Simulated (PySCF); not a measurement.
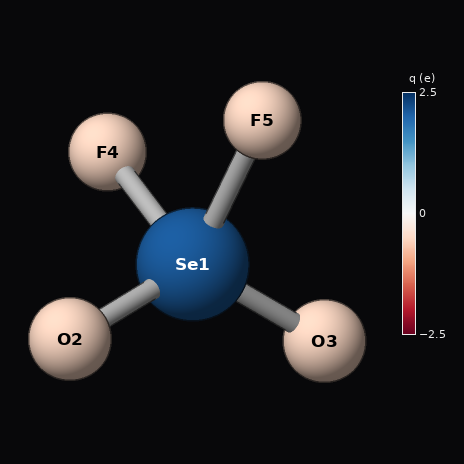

Atoms are coloured by their atomic polar tensor charges. Computed geometry: PBE/def2-SVP optimisation. Method: RKS-based PBE, Se def2-SVP, O def2-SVP, F def2-SVP; non-relativistic; density fitting (PySCF 2.14.0).

Give the atomic polar tensor charges atom by atom.

```json
{"atom": "Se1", "value (e)": "2.07"}
{"atom": "O2", "value (e)": "−0.51"}
{"atom": "O3", "value (e)": "−0.51"}
{"atom": "F4", "value (e)": "−0.52"}
{"atom": "F5", "value (e)": "−0.52"}
```

Time and hardware: the PySCF run behind this (5 atoms in its input) took 26 s (wall time) on 4 threads (processor not recorded).
